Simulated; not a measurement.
Input of the run:

```
crystal:
  lattice:
    - [-1.811736275, 1.811736275, 13.2809443027]
    - [1.811736275, -1.811736275, 13.2809443027]
    - [1.811736275, 1.811736275, -13.2809443027]
  atoms:
    - { symbol: Ga, position: [0.6031092368, 0.6031092368, 0.0] }
    - { symbol: Ga, position: [0.3968907632, 0.3968907632, 0.0] }
    - { symbol: B, position: [0.0, 0.0, 0.0] }
    - { symbol: B, position: [0.7939697835, 0.7939697835, 0.0] }
    - { symbol: B, position: [0.2060302165, 0.2060302165, 0.0] }
    - { symbol: As, position: [0.0435997009, 0.5435997009, 0.5] }
    - { symbol: As, position: [0.4564002991, 0.9564002991, 0.5] }
    - { symbol: As, position: [0.837403603, 0.337403603, 0.5] }
    - { symbol: As, position: [0.25, 0.75, 0.5] }
    - { symbol: As, position: [0.662596397, 0.162596397, 0.5] }
basis:
  ecutwfc: 420
kpoints:
  mp_grid: { grid: [14, 14, 14] }
  band_path:
    path:
      - [[0.0, 0.0, 0.0], [0.0, 0.0, 0.5], [0.25, 0.25, 0.25], [0.0, 0.5, 0.0], [0.0, 0.0, 0.0], [0.5, 0.5, -0.5], [0.25465235, 0.74534765, -0.25465235]]
      - [[-0.25465235, 0.25465235, 0.25465235], [0.0, 0.0, 0.0]]
      - [[0.0, 0.0, 0.5], [-0.00930469, 0.00930469, 0.5]]
      - [[0.5, 0.5, -0.00930469], [0.5, 0.5, -0.5]]
    npoints: 14
hamiltonian:
  xc: pbe
scf:
  occupations: { method: gaussian, width: 0.02 }
  n_extra_bands: 25
output:
  forces: true
  stress: true
  eigenvalues: true
  populations: true
  dos: { projected: true, de: 0.02, nscf_kmesh: { grid: [21, 21, 21] } }
  bader: true
  write_density: true
  write_potential: true
  elf: true
  volumetric_format: npy
```

Command:
```bash
dft run input.yaml --threads 4 --pin off --max-ram 8192MiB --backend cpu --events-out ev --progress --plain --runs-dir out
```

Predict the main features of the band structure. The path is Γ–X–P–N–Γ–M–S|S0–Γ|X–R|G–M.

The material is gapped. The gap along this path is 0.43 eV and direct: both edges lie at Γ. Two bands meet at the valence-band top at Γ: it is doubly degenerate (spin aside). The top valence band spans 3.6 eV and the lowest conduction band 1.8 eV. The direct gaps are 4.33 eV at P, 4.29 eV at X and 1.53 eV at N.

The structure is an invented one, so it need not be a known or stable phase.

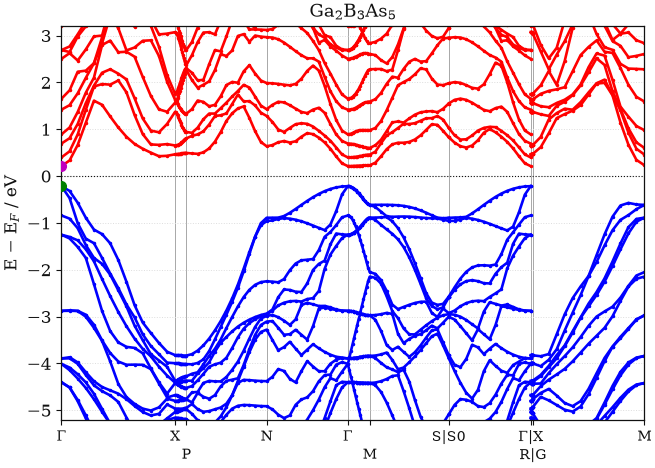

Band structure. Energies are counted from the Fermi level.

The PBE single point behind this (10 atoms in its input) took 13 min on 4 threads of AMD EPYC (Zen 3), with a peak memory of 5.2 GiB. The host was shared, and the program was a development build.
